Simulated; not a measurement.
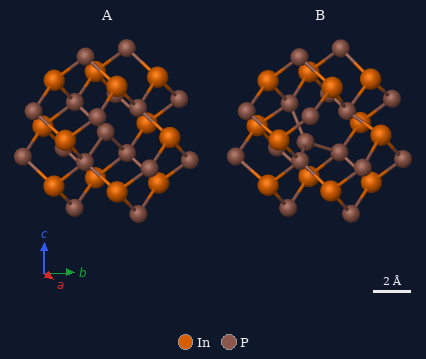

Two geometries of a defect cell of composition In₃₁P₃₃ (cell charge −2), drawn at one scale. One is the start of a relaxation, the other its converged end. Style: ball-and-stick. Shown: the atoms within 5.0 Å of the atom that moves most (axes of the cell of the calculation (origin shifted)), slightly off an axis.

Computed with DFT, PBEsol, PAW, plane waves. Settings: plane-wave cutoff 420 eV; k-point mesh 1 × 1 × 1; mesh shifted by (0.25, 0.25, 0.25); collinear spin; atoms relaxed in a fixed cell; force threshold 0.03 eV/Å; at most 80 steps.

Q: Which of the two is the end point?

A: Structure B is the relaxed one. The largest move is that of a P atom, 1.07 Å along [−1 −1 −1]. Largest moves by element: P 1.07 Å, In 0.18 Å. The cell stays as it was. Some distances before and after: P–P 2.586 → 3.341 Å, P–P 2.529 → 2.318 Å, In–P 2.483 → 2.575 Å, In–P 2.490 → 2.557 Å. Among the angles between lasting bonds that change: In–P–P 108.9° → 83.7°, In–P–P 107.8° → 83.7°, In–P–P 109.1° → 122.6°. Over 8 geometry steps the energy falls by 1.078 eV per cell of the calculation. The largest force component goes from 0.78 to 0.029 eV/Å. The program noted that the starting moments weren't kept. The run took 9.8 s on 1 × NVIDIA GB200 with 8 threads of Arm Neoverse-V2, peak memory 2.1 GiB.

Limits of the set-up: the cell is charged, on a uniform background, and energies carry no finite-size correction.
